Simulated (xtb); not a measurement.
# Run report: GaH2Cl2 (charge −1), geometry relaxation (part 2 of 3)

Continued. System: GaH2Cl2, charge −1, SMILES [Cl][GaH2-][Cl]. Method: GFN2-xTB (xtb 6.7.1). The geometry comes from this level: GFN2-xTB.

Geometry of the input (Å):
```
Cl -2.0551  0.1844  0.0325
Ga 0.0793  0.0669  -0.0926
Cl 0.8227  -1.2499  1.4232
H  0.4749  -0.5052  -1.5058
H  0.6782  1.5038  0.1427
```

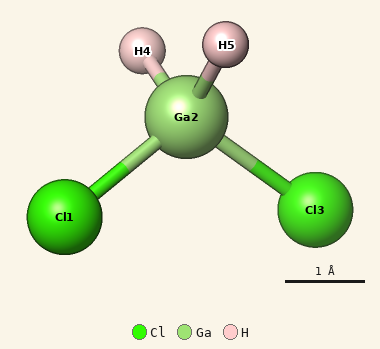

Fig. 1: The geometry at step 3 of the log (ball-and-stick view, seen at a tilt; atoms are numbered from 1 in the order of the input).

### What the program printed, continued
```
 ANCopt (total)                0 d,  0 h,  0 min,  0.017 sec
 optimizer setup                ...        0 min,  0.000 sec (  0.365%)
 model hessian                  ...        0 min,  0.000 sec (  0.413%)
 ANC generation                 ...        0 min,  0.000 sec (  0.296%)
 coordinate transformation      ...        0 min,  0.000 sec (  0.173%)
 single point calculation       ...        0 min,  0.016 sec ( 94.488%)
 optimization log               ...        0 min,  0.000 sec (  1.602%)
 hessian update                 ...        0 min,  0.000 sec (  0.138%)
 rational function              ...        0 min,  0.000 sec (  1.477%)

================
 final structure:
================
5
 xtb: 6.7.1 (unknown-commit)
Cl          -2.05691178975905        0.18286315291003        0.03292050693321
Ga           0.07841987652611        0.06781174936795       -0.09248559148689
Cl           0.82227277852929       -1.25053322053276        1.42318126279934
H            0.47563327464160       -0.50452950511290       -1.50519878096671
H            0.68058586006205        1.50437782336768        0.14158260272106

 Bond Distances (Angstroems)
 ---------------------------
Cl1-Ga2=2.1421       Ga2-Cl1=2.1421       Ga2-Cl3=2.1421       Ga2-H4=1.5752        Ga2-H5=1.5752        Cl3-Ga2=2.1421
H4-Ga2=1.5752        H5-Ga2=1.5752
 Ga H  Rav=1.5752 sigma=0.0000  Rmin=1.5752  Rmax=1.5752     2
 Ga Cl Rav=2.1421 sigma=0.0000  Rmin=2.1421  Rmax=2.1421     2

 selected bond angles (degree)
 --------------------
Cl3-Ga2-Cl1=109.74             H4-Ga2-Cl1=108.87              H4-Ga2-Cl3=108.87              H5-Ga2-Cl1=108.87
H5-Ga2-Cl3=108.87              H5-Ga2-H4=111.61

 selected dihedral angles (degree)
 ---------------------------------

           -------------------------------------------------
          |                Final Singlepoint                |
           -------------------------------------------------

          ...................................................
          :                      SETUP                      :
          :.................................................:
          :  # basis functions                  32          :
          :  # atomic orbitals                  29          :
          :  # shells                           11          :
          :  # electrons                        20          :
          :  max. iterations                   250          :
          :  Hamiltonian                  GFN2-xTB          :
          :  restarted?                      false          :
          :  GBSA solvation                  false          :
          :  PC potential                    false          :
          :  electronic temp.          300.0000000     K    :
          :  accuracy                    1.0000000          :
          :  -> integral cutoff          0.2500000E+02      :
          :  -> integral neglect         0.1000000E-07      :
          :  -> SCF convergence          0.1000000E-05 Eh   :
          :  -> wf. convergence          0.1000000E-03 e    :
          :  Broyden damping             0.4000000          :
          :  net charge                         -1          :
          :  unpaired electrons                  0          :
          ...................................................

 iter      E             dE          RMSdq      gap      omega  full diag
   1    -11.7281653 -0.117282E+02  0.940E-05    8.58       0.0  T
   2    -11.7281653 -0.357936E-11  0.756E-05    8.58     591.3  T
   3    -11.7281653 -0.683897E-11  0.403E-05    8.58    1109.8  T

   *** convergence criteria satisfied after 3 iterations ***

         #    Occupation            Energy/Eh            Energy/eV
      -------------------------------------------------------------
         1        2.0000           -0.9025498             -24.5596
       ...           ...                  ...                  ...
         4        2.0000           -0.2846392              -7.7454
         5        2.0000           -0.2808722              -7.6429
         6        2.0000           -0.2796364              -7.6093
         7        2.0000           -0.2734058              -7.4398
         8        2.0000           -0.2621130              -7.1325
         9        2.0000           -0.2619138              -7.1270
        10        2.0000           -0.2515717              -6.8456 (HOMO)
        11                          0.0638947               1.7387 (LUMO)
        12                          0.0967008               2.6314
        13                          0.1106256               3.0103
        14                          0.1246773               3.3926
        15                          0.1896396               5.1604
       ...                                ...                  ...
        29                          1.5049428              40.9516
      -------------------------------------------------------------
                  HL-Gap            0.3154664 Eh            8.5843 eV
             Fermi-level           -0.0938385 Eh           -2.5535 eV

 SCC (total)                   0 d,  0 h,  0 min,  0.002 sec
 SCC setup                      ...        0 min,  0.000 sec (  1.869%)
 Dispersion                     ...        0 min,  0.000 sec (  0.461%)
 classical contributions        ...        0 min,  0.000 sec (  0.195%)
 integral evaluation            ...        0 min,  0.001 sec ( 28.260%)
 iterations                     ...        0 min,  0.000 sec ( 25.033%)
 molecular gradient             ...        0 min,  0.001 sec ( 41.506%)
 printout                       ...        0 min,  0.000 sec (  2.084%)

         :::::::::::::::::::::::::::::::::::::::::::::::::::::
         ::                     SUMMARY                     ::
         :::::::::::::::::::::::::::::::::::::::::::::::::::::
         :: total energy             -11.715874456333 Eh    ::
         :: gradient norm              0.000004773583 Eh/a0 ::
         :: HOMO-LUMO gap              8.584277735711 eV    ::
         ::.................................................::
         :: SCC energy               -11.728164413064 Eh    ::
         :: -> isotropic ES            0.111798411315 Eh    ::
         :: -> anisotropic ES         -0.007131341357 Eh    ::
         :: -> anisotropic XC         -0.006508194692 Eh    ::
         :: -> dispersion             -0.003975997915 Eh    ::
         :: repulsion energy           0.012289956731 Eh    ::
         :: add. restraining           0.000000000000 Eh    ::
         :: total charge              -1.000000000000 e     ::
         :::::::::::::::::::::::::::::::::::::::::::::::::::::

           -------------------------------------------------
          |                Numerical Hessian                |
           -------------------------------------------------
step length          :   0.00500
SCC accuracy         :   0.30000
Hessian scale factor :   1.00000
frozen atoms in %    :   0.00000    0
RMS gradient         :   0.00000
estimated CPU  time      0.00 min

writing file <hessian>, containing the non-mass-weighted Hessian matrix in atomic units (Eₕ/Bohr²).

 projected vibrational frequencies (cm⁻¹)
eigval :       -0.00    -0.00     0.00     0.00     0.00     0.00
eigval :      120.54   318.28   326.71   391.82   529.72   623.88
eigval :      742.51  1555.35  1586.23
           -------------------------------------------------
          |                Property Printout                |
           -------------------------------------------------

    * Orbital Energies and Occupations

         #    Occupation            Energy/Eh            Energy/eV
      -------------------------------------------------------------
         1        2.0000           -0.9025499             -24.5596
         2        2.0000           -0.8993171             -24.4717
         3        2.0000           -0.3921557             -10.6711
         4        2.0000           -0.2846393              -7.7454
         5        2.0000           -0.2808722              -7.6429
         6        2.0000           -0.2796365              -7.6093
         7        2.0000           -0.2734059              -7.4398
         8        2.0000           -0.2621131              -7.1325
         9        2.0000           -0.2619139              -7.1270
        10        2.0000           -0.2515719              -6.8456 (HOMO)
        11                          0.0638945               1.7387 (LUMO)
        12                          0.0967006               2.6314
        13                          0.1106254               3.0103
        14                          0.1246772               3.3926
        15                          0.1896395               5.1604
        16                          0.1908095               5.1922
        17                          0.1969633               5.3596
        18                          0.1969918               5.3604
        19                          0.1972036               5.3662
        20                          0.1976606               5.3786
        21                          0.1992926               5.4230
       ...                                ...                  ...
        29                          1.5049427              40.9516
      -------------------------------------------------------------
                  HL-Gap            0.3154664 Eh            8.5843 eV
             Fermi-level           -0.0938387 Eh           -2.5535 eV

     #   Z          covCN         q      C6AA      α(0)
     1  17          0.791    -0.279   107.919    15.891
     2  31          3.378    -0.179   223.555    33.530
     3  17          0.791    -0.279   107.919    15.891
     4   1          0.898    -0.131     6.807     4.082
     5   1          0.898    -0.131     6.807     4.082

 Mol. C6AA /au·bohr⁶  :       1637.491194
 Mol. C8AA /au·bohr⁸  :      94187.936154
 Mol. α(0) /au        :         73.477796

Wiberg/Mayer (AO) data.
largest (>0.10) Wiberg bond orders for each atom

 ---------------------------------------------------------------------------
     #   Z sym  total        # sym  WBO       # sym  WBO       # sym  WBO
 ---------------------------------------------------------------------------
     1  17      1.267 --     2      1.143
     2  31      3.911 --     3      1.143     1      1.143     4      0.812
                             5      0.812
     3  17      1.267 --     2      1.143
     4   1      0.983 --     2      0.812
     5   1      0.983 --     2      0.812
 ---------------------------------------------------------------------------

Topologies differ in total number of bonds
Writing topology from bond orders to xtbtopo.mol

molecular dipole:
                 x           y           z       tot (Debye)
 q only:        0.338       0.292      -0.399
   full:        0.543       0.469      -0.640       2.444
molecular quadrupole (traceless):
                xx          xy          yy          xz          yz          zz
 q only:       -2.283       1.544       1.383      -1.206       1.975       0.900
  q+dip:       -4.598       3.015       2.822      -2.299       4.097       1.776
   full:       -4.416       2.931       2.697      -2.256       3.892       1.719

           -------------------------------------------------
          |                Geometry Summary                 |
           -------------------------------------------------

      molecular mass/u    :      142.6448227
   center of mass at/Å    :       -0.2603566      -0.2251462       0.3070595
  moments of inertia/u·Å² :        0.6134484E+02   0.2210524E+03   0.2755537E+03
rotational constants/cm⁻¹ :        0.2748011E+00   0.7626080E-01   0.6117730E-01

 * 4 selected distances

     #   Z          #   Z                                           value/Å
     1  17          2  31                                         2.1421031 (max)
     2  31          3  17                                         2.1421012
     2  31          4   1                                         1.5751546 (min)
     2  31          5   1                                         1.5751553

 * 2 distinct bonds (by element types)

   Z      Z             #   av. dist./Å        max./Å        min./Å
   1 H   31 Ga          2     1.5751550     1.5751553     1.5751546
  17 Cl  31 Ga          2     2.1421021     2.1421031     2.1421012

           -------------------------------------------------
          |               Frequency Printout                |
           -------------------------------------------------
 projected vibrational frequencies (cm⁻¹)
eigval :       -0.00    -0.00     0.00     0.00     0.00     0.00
eigval :      120.54   318.28   326.71   391.82   529.72   623.88
eigval :      742.51  1555.35  1586.23
 reduced masses (amu)
    1:     13.22    2:     22.65    3:     28.11    4:     32.87    5:      9.89    6:     19.95
    7:     32.69    8:     39.01    9:     44.15   10:      1.15   11:      1.02   12:      1.04
   13:      1.02   14:      1.02   15:      1.01
 IR intensities (km·mol⁻¹)
    1:      3.29    2:      0.72    3:      5.13    4:      6.10    5:      1.24    6:      3.72
    7:      4.10    8:     38.27    9:     94.21   10:     99.18   11:      0.00   12:    738.49
   13:    437.18   14:    609.92   15:    115.20
 Raman intensities (Ä⁴*amu⁻¹)
Molecule has the following symmetry elements: (C2) 2*(sigma)
It seems to be the C2v point group
    1:      0.00    2:      0.00    3:      0.00    4:      0.00    5:      0.00    6:      0.00
    7:      0.00    8:      0.00    9:      0.00   10:      0.00   11:      0.00   12:      0.00
   13:      0.00   14:      0.00   15:      0.00
 output can be read by thermo (or use thermo option).
 writing <g98.out> molden fake output.
 recommended (thermochemical) frequency scaling factor: 1.0
           -------------------------------------------------
          |             Thermodynamic Functions             |
           -------------------------------------------------

c2v symmetry found (for desy threshold:  0.10E+00) used in thermo

          ...................................................
          :                      SETUP                      :
          :.................................................:
          :  # frequencies                           9      :
          :  # imaginary freq.                       0      :
          :  linear?                             false      :
          :  only rotor calc.                    false      :
          :  symmetry                              c2v      :
          :  rotational number                       2      :
          :  scaling factor                  1.0000000      :
          :  rotor cutoff                   50.0000000 cm⁻¹ :
          :  imag. cutoff                  -20.0000000 cm⁻¹ :
          :.................................................:

    mode    ω/cm⁻¹     T·S(HO)/kcal·mol⁻¹    T·S(FR)/kcal·mol⁻¹   T·S(vib)
   ------------------------------------------------------------------------
       1    120.54    -0.92178 ( 97.12%)    -0.79564 (  2.88%)    -0.91815
   ------------------------------------------------------------------------

   temp. (K)  partition function   enthalpy   heat capacity  entropy
                                   cal/mol     cal/K/mol   cal/K/mol   J/K/mol
 298.15  VIB   5.04                 1414.026      9.685      7.944
         ROT  0.738E+05              888.727      2.981     25.256
         INT  0.372E+06             2302.753     12.666     33.200
         TR   0.521E+26             1481.212      4.968     40.777
         TOT                        3783.9655    17.6343    73.9770   309.5199

       T/K    H(0)-H(T)+PV         H(T)/Eh          T*S/Eh         G(T)/Eh
   ------------------------------------------------------------------------
    298.15    0.603013E-02    0.201435E-01    0.351489E-01   -0.150054E-01
   ------------------------------------------------------------------------

         :::::::::::::::::::::::::::::::::::::::::::::::::::::
         ::                  THERMODYNAMIC                  ::
         :::::::::::::::::::::::::::::::::::::::::::::::::::::
         :: total free energy         -11.730879882405 Eh   ::
         ::.................................................::
         :: total energy              -11.715874456335 Eh   ::
         :: zero point energy           0.014113319746 Eh   ::
         :: G(RRHO) w/o ZPVE           -0.029118745816 Eh   ::
         :: G(RRHO) contrib.           -0.015005426070 Eh   ::
         :::::::::::::::::::::::::::::::::::::::::::::::::::::

optimized geometry written to: xtbopt.xyz

           -------------------------------------------------
          | TOTAL ENERGY              -11.715874456335 Eh   |
          | TOTAL ENTHALPY            -11.695731003774 Eh   |
          | TOTAL FREE ENERGY         -11.730879882405 Eh   |
          | GRADIENT NORM               0.000004826099 Eh/α |
          | HOMO-LUMO GAP               8.584278525460 eV   |
           -------------------------------------------------

------------------------------------------------------------------------
------------------------------------------------------------------------
 total:
 *  cpu-time:     0 d,  0 h,  0 min,  0.109 sec
 * ratio c/w:     1.000 speedup
 SCF:
 *  cpu-time:     0 d,  0 h,  0 min,  0.005 sec
 * ratio c/w:     1.000 speedup
 ANC optimizer:
 *  cpu-time:     0 d,  0 h,  0 min,  0.020 sec
 * ratio c/w:     1.000 speedup
 analytical hessian:
 *  cpu-time:     0 d,  0 h,  0 min,  0.077 sec
 * ratio c/w:     1.000 speedup
```

### File vibspectrum
```
$vibrational spectrum
#  mode     symmetry     wave number   IR intensity    selection rules
#                         cm**(-1)      (km*mol⁻¹)        IR
     1                      -0.00         0.00000          -
     2                      -0.00         0.00000          -
     3                       0.00         0.00000          -
     4                       0.00         0.00000          -
     5                       0.00         0.00000          -
     6                       0.00         0.00000          -
     7        a            120.54         4.10087         YES
     8        a            318.28        38.27488         YES
     9        a            326.71        94.21458         YES
    10        a            391.82        99.18365         YES
    11        a            529.72         0.00059         NO
    12        a            623.88       738.49351         YES
    13        a            742.51       437.17692         YES
    14        a           1555.35       609.91648         YES
    15        a           1586.23       115.20488         YES
$end
```

### File xtbopt.xyz
```
5
 energy: -11.715874456333 gnorm: 0.000004773583 xtb: 6.7.1 (unknown-commit)
Cl          -2.05691071733566        0.18287398032871        0.03292736775318
Ga           0.07841990874917        0.06781117734528       -0.09248598357702
Cl           0.82227119859678       -1.25053504203004        1.42318057510724
H            0.47562537877626       -0.50453462255517       -1.50519956065848
H            0.68059423116108        1.50437450691121        0.14157760139254
```

### Standard error
```
normal termination of xtb
```

### Trajectory as extended XYZ (Å, eV, eV/Å), 7 frames, from step=0 to step=6
```
5
Properties=species:S:1:pos:R:3 step=0 energy=-318.80515
Cl   -2.0551    0.1844    0.0325
Ga    0.0793    0.0669   -0.0926
Cl    0.8227   -1.2499    1.4232
H     0.4749   -0.5052   -1.5058
H     0.6782    1.5038    0.1427
5
Properties=species:S:1:pos:R:3 step=1 energy=-318.80506
Cl   -2.0606    0.1804    0.0331
Ga    0.0755    0.0701   -0.0915
Cl    0.8223   -1.2507    1.4211
H     0.4775   -0.5037   -1.5023
H     0.6852    1.5039    0.1395
5
Properties=species:S:1:pos:R:3 step=2 energy=-318.80518
Cl   -2.0567    0.1822    0.0334
Ga    0.0789    0.0680   -0.0926
Cl    0.8215   -1.2508    1.4238
H     0.4755   -0.5040   -1.5057
H     0.6809    1.5047    0.1411
5
Properties=species:S:1:pos:R:3 step=3 energy=-318.80518
Cl   -2.0571    0.1841    0.0325
Ga    0.0779    0.0673   -0.0926
Cl    0.8235   -1.2500    1.4227
H     0.4759   -0.5052   -1.5050
H     0.6798    1.5038    0.1425
5
Properties=species:S:1:pos:R:3 step=4 energy=-318.80518
Cl   -2.0568    0.1828    0.0327
Ga    0.0785    0.0680   -0.0923
Cl    0.8223   -1.2507    1.4230
H     0.4754   -0.5047   -1.5050
H     0.6806    1.5046    0.1416
5
Properties=species:S:1:pos:R:3 step=5 energy=-318.80518
Cl   -2.0570    0.1826    0.0335
Ga    0.0784    0.0676   -0.0928
Cl    0.8218   -1.2503    1.4236
H     0.4760   -0.5040   -1.5056
H     0.6808    1.5041    0.1414
5
Properties=species:S:1:pos:R:3 step=6 energy=-318.80518
Cl   -2.0569    0.1829    0.0329
Ga    0.0784    0.0678   -0.0925
Cl    0.8223   -1.2505    1.4232
H     0.4756   -0.5045   -1.5052
H     0.6806    1.5044    0.1416
```
